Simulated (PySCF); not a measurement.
# Geometry relaxation of BSi2H6Br

The run: geometry relaxation of BSi2H6Br. Method and program: PBE0-D3(BJ)/def2-SVP geometry optimisation, gas phase (PySCF 2.14.0).

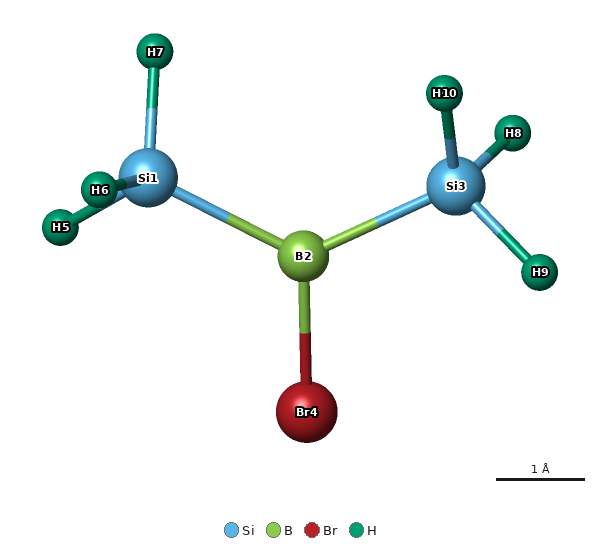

Figure 1. The structure as given in the input (ball-and-stick view, seen at a tilt; atoms are numbered from 1 in the order of the input). Bond lengths as drawn: B–Br 1.89 Å, B–Si 1.98 Å and H–Si 1.47 Å.

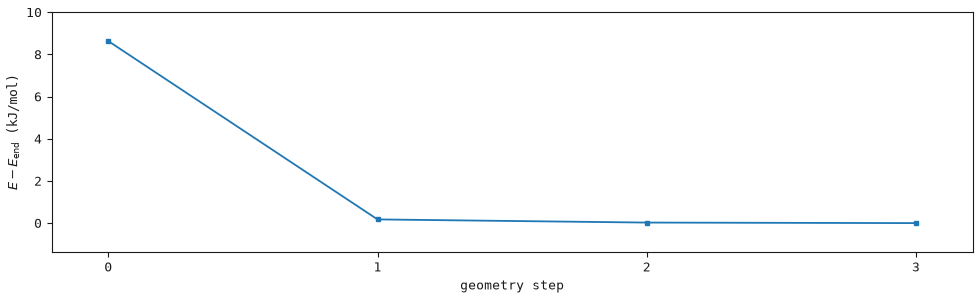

Figure 2. Progress of the relaxation, step by step (steps are counted from 0).

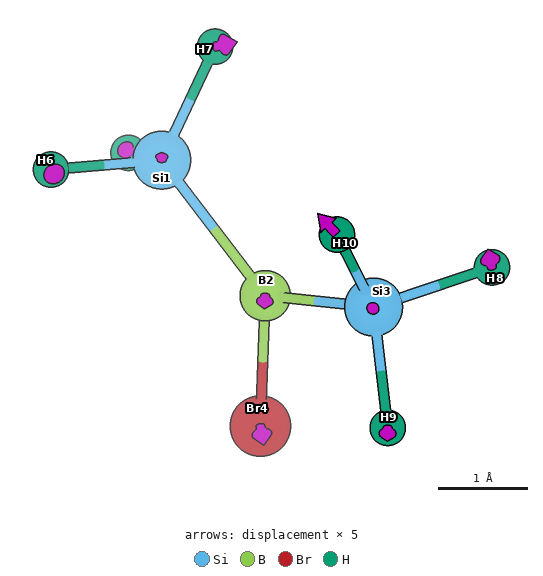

Figure 3. The starting structure with the displacements as pink arrows, magnified 5 times (ball-and-stick view, seen at a tilt). The two geometries are laid on each other by the best rigid fit. The largest moves after the best rigid fit, 0.068 Å, are those of H6 and H10. By element the largest moves are H 0.068 Å, Br 0.059 Å, B 0.042 Å, Si 0.024 Å. Among the contacts that change: B2–Si3 1.984 → 2.021 Å, Si1–H6 1.471 → 1.500 Å, Si1–H5 1.469 → 1.495 Å, B2–Br4 1.891 → 1.906 Å. Among the angles that change: B2–Si1–H6 109.9° → 106.7°, H5–Si1–H7 106.8° → 109.4°, H5–Si1–H6 106.2° → 108.7°. The energy falls by 8.63 kJ/mol in 3 geometry steps. The largest force component goes from 0.53 to 0.0064 eV/Å. (Atoms are counted from 1 in the order of the input.)

The input and output of the run follow.

The input
```
{"job": {"xc": "PBE0", "basis": "def2-SVP", "d3": "d3bj", "grid": 2, "kind": "geom"}, "charge": 0, "multiplicity": 1}
Si    -0.771534     0.824926    -1.378705
B     -0.554856    -0.032853     0.396687
Si     1.125894    -0.800304     1.120120
Br    -2.084929    -0.132549     1.502784
H     -2.153127     0.811449    -1.878890
H     -0.375965     2.239866    -1.301731
H      0.061731     0.201563    -2.414204
H      1.185347    -2.240149     0.821636
H      1.233914    -0.682603     2.580778
H      2.333525    -0.189345     0.551524
```

The first line tells a small driver script what to run in PySCF; the rest is the geometry in Å.

Run as:
```bash
OMP_NUM_THREADS=1 python <driver script> task.json out
```

Log
```
step   0  E = -3180.50060122  max force = 0.010349
step   1  E = -3180.50382263  max force = 0.001902
step   2  E = -3180.50387967  max force = 0.000716
step   3  E = -3180.50388919  max force = 0.000125
optimisation converged
```

Trajectory as extended XYZ (Å, eV, eV/Å), 4 frames, from step=0 to step=3
```
10
Properties=species:S:1:pos:R:3:forces:R:3 step=0 energy=-86545.82960
Si   -0.7715    0.8249   -1.3787   -0.1406   0.0187  -0.2583
B    -0.5549   -0.0328    0.3967   -0.1674  -0.0076   0.1134
Si    1.1259   -0.8003    1.1201    0.2161  -0.0017   0.1799
Br   -2.0849   -0.1326    1.5028   -0.3017  -0.0265   0.2267
H    -2.1531    0.8115   -1.8789   -0.5303  -0.0608  -0.0738
H    -0.3760    2.2399   -1.3017    0.2322   0.5122   0.1505
H     0.0617    0.2016   -2.4142    0.4135  -0.2718  -0.3332
H     1.1853   -2.2401    0.8216   -0.0745  -0.5187  -0.2208
H     1.2339   -0.6826    2.5808   -0.0688   0.0995   0.5322
H     2.3335   -0.1893    0.5515    0.4215   0.2567  -0.3167
10
Properties=species:S:1:pos:R:3:forces:R:3 step=1 energy=-86545.91726
Si   -0.7871    0.8079   -1.4143    0.0556  -0.0135   0.0978
B    -0.5713   -0.0394    0.4129    0.0257   0.0033  -0.0245
Si    1.1647   -0.7839    1.1469   -0.0821   0.0071  -0.0705
Br   -2.1116   -0.1548    1.5320   -0.0027  -0.0028   0.0058
H    -2.2023    0.7814   -1.8974    0.0280   0.0134  -0.0188
H    -0.3429    2.2371   -1.2707   -0.0287  -0.0428  -0.0259
H     0.1078    0.1558   -2.4240   -0.0289   0.0176   0.0037
H     1.1787   -2.2437    0.7882    0.0187   0.0464   0.0302
H     1.2473   -0.6483    2.6346    0.0248  -0.0149  -0.0231
H     2.3620   -0.1451    0.5129   -0.0105  -0.0139   0.0253
10
Properties=species:S:1:pos:R:3:forces:R:3 step=2 energy=-86545.91881
Si   -0.7826    0.8043   -1.4061    0.0041  -0.0091   0.0368
B    -0.5802   -0.0404    0.4192   -0.0062   0.0006   0.0003
Si    1.1583   -0.7803    1.1400   -0.0340   0.0063  -0.0125
Br   -2.1201   -0.1566    1.5391    0.0176  -0.0005  -0.0111
H    -2.1916    0.7836   -1.9036   -0.0007   0.0069  -0.0161
H    -0.3389    2.2312   -1.2682   -0.0042   0.0029  -0.0065
H     0.1133    0.1508   -2.4118   -0.0016  -0.0025  -0.0031
H     1.1802   -2.2375    0.7834    0.0081  -0.0025   0.0056
H     1.2562   -0.6497    2.6258    0.0144  -0.0061   0.0050
H     2.3508   -0.1384    0.5033    0.0025   0.0040   0.0016
10
Properties=species:S:1:pos:R:3:forces:R:3 step=3 energy=-86545.91907
Si   -0.7823    0.8031   -1.4021   -0.0064   0.0001  -0.0004
B    -0.5850   -0.0411    0.4225   -0.0043   0.0002   0.0011
Si    1.1552   -0.7790    1.1378    0.0001  -0.0001   0.0053
Br   -2.1234   -0.1584    1.5423    0.0013  -0.0013  -0.0007
H    -2.1879    0.7867   -1.9101   -0.0010   0.0016  -0.0033
H    -0.3372    2.2296   -1.2672    0.0016   0.0057   0.0011
H     0.1153    0.1469   -2.4046    0.0032  -0.0043  -0.0008
H     1.1830   -2.2358    0.7809    0.0016  -0.0054  -0.0016
H     1.2636   -0.6521    2.6235    0.0024  -0.0014   0.0022
H     2.3440   -0.1329    0.4983    0.0016   0.0051  -0.0029
```

Summary

```csv
quantity,value
outcome,converged
total energy,−3180.503889 hartree
dipole moment,0.01 D
point group,C1
hardware,"1 CPU thread, shared host"
wall time,30 s
peak memory,0.54 GiB
```

Hardware: one thread of Arm Neoverse V2. The machine was shared with other jobs.
